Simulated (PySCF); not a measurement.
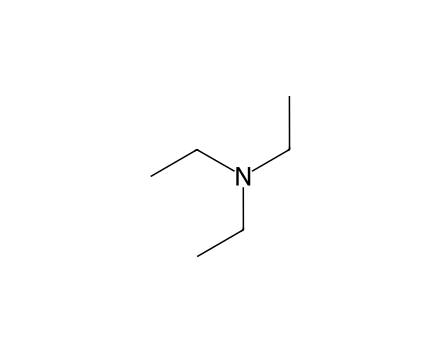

Write the SMILES.

Answer. CCN(CC)CC

What is the molecular formula?

Answer. C6H15N.

More results for the same structure follow; atom numbers are the same in all pictures, views and colours differ. The geometry was computed by an optimisation with GFN2-xTB. No frequency run is at hand to confirm it as a minimum.

**Geometry**

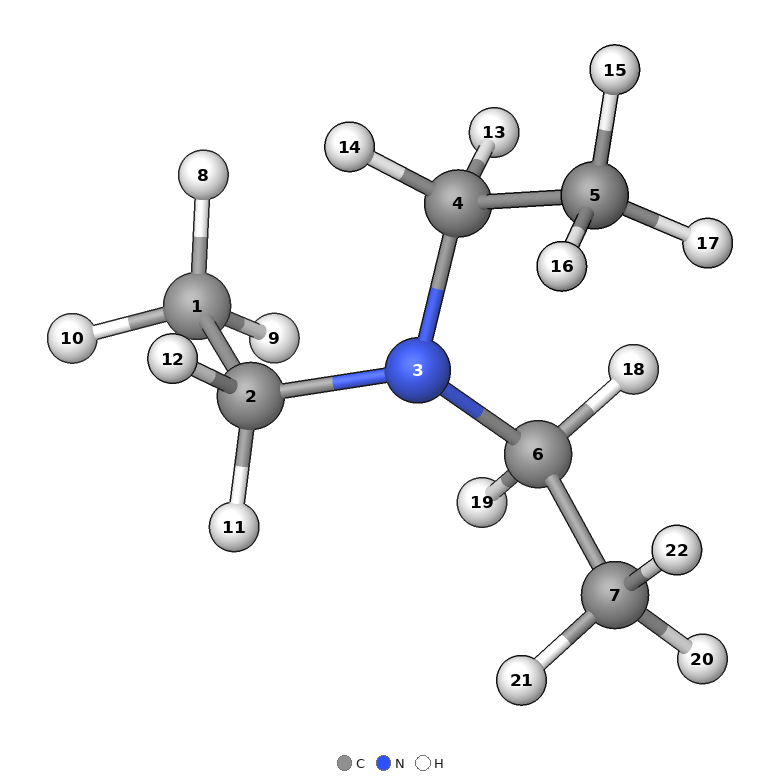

Numbered structure. No frequency run is at hand to confirm it as a minimum.

List the bonds and their lengths. Leave out bonds to hydrogen.

```json
{"bond": "C1–C2", "length (Å)": "1.535", "order": "single"}
{"bond": "C2–N3", "length (Å)": "1.447", "order": "single"}
{"bond": "N3–C4", "length (Å)": "1.448", "order": "single"}
{"bond": "N3–C6", "length (Å)": "1.454", "order": "single"}
{"bond": "C4–C5", "length (Å)": "1.526", "order": "single"}
{"bond": "C6–C7", "length (Å)": "1.529", "order": "single"}
```

**NMR shielding**

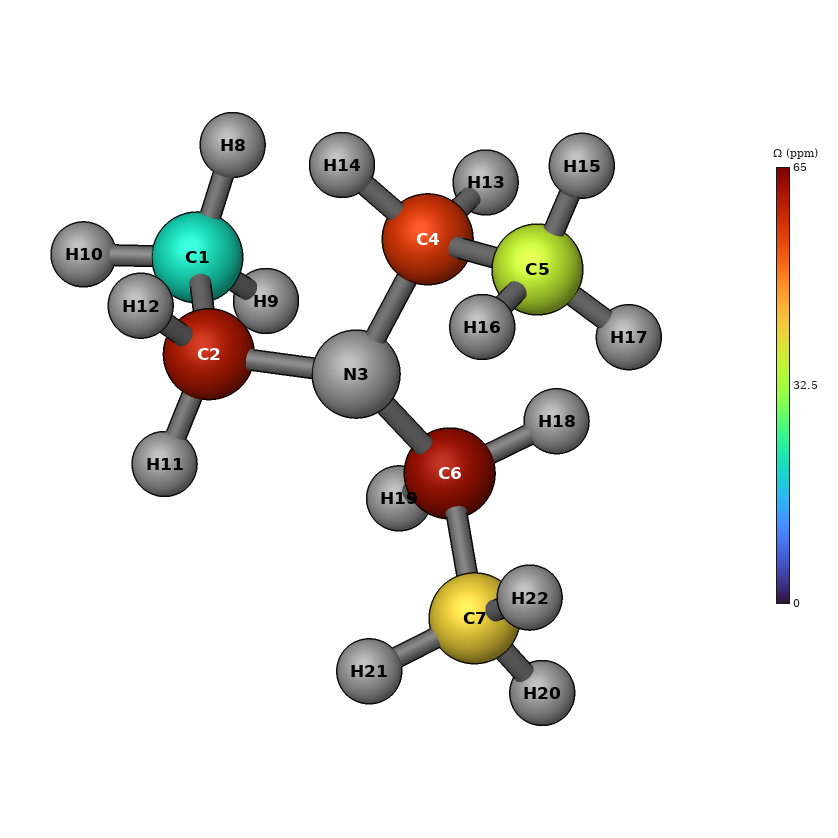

The C atoms are coloured by the span of their shielding tensor. No frequency run is at hand to confirm it as a minimum. Properties computed with GIAO PBE0/pcSseg-1 NMR shielding, non-relativistic, gas phase (PySCF 2.14.0). Principal shieldings σ11 ≤ σ22 ≤ σ33, span Ω = σ33 − σ11, skew κ = 3(σiso − σ22)/Ω.

Give the shielding tensors of the C atoms.

| atom | σ11 | σ22 | σ33 | σiso | Ω | κ |
| --- | --- | --- | --- | --- | --- | --- |
| C1 | 166.3 | 181.0 | 187.2 | 178.2 | 20.9 | −0.41 |
| C2 | 108.4 | 119.6 | 168.8 | 132.3 | 60.4 | 0.63 |
| C4 | 111.9 | 121.4 | 168.0 | 133.7 | 56.1 | 0.66 |
| C5 | 149.5 | 167.1 | 185.3 | 167.3 | 35.8 | 0.02 |
| C6 | 110.7 | 128.1 | 172.8 | 137.2 | 62.1 | 0.44 |
| C7 | 146.4 | 164.1 | 187.1 | 165.8 | 40.7 | 0.13 |

Shieldings and span in ppm.

**Electronic properties**

No frequency run is at hand to confirm it as a minimum. Level of theory: PBE0/pcSseg-1, gas phase (PySCF 2.14.0).

Estimate the HOMO–LUMO gap.

Answer. 7.18 eV.

Estimate the HOMO energy (Kohn–Sham orbital).

Answer. −5.72 eV.

Give the dipole moment at this level.

Answer. 0.67 D.

**Charges**

The questions are on ESP-fitted charges. No frequency run is at hand to confirm it as a minimum. Level of theory: PBE0/pcSseg-1, gas phase (PySCF 2.14.0).

Give the ESP-fitted charges atom by atom.

```tsv
atom	value (e)
C1	−0.11
C2	−0.13
N3	−0.44
C4	0.28
C5	−0.59
C6	0.16
C7	−0.39
H8	0.03
H9	0.03
H10	0.05
H11	0.12
H12	0.09
H13	−0.01
H14	0.07
H15	0.13
H16	0.15
H17	0.18
H18	0.03
H19	0.07
H20	0.08
H21	0.11
H22	0.10
```

Cost: the PBE0/pcSseg-1 NMR shielding run behind this (22 atoms in its input) took 28 s of wall time on one thread (processor not recorded).
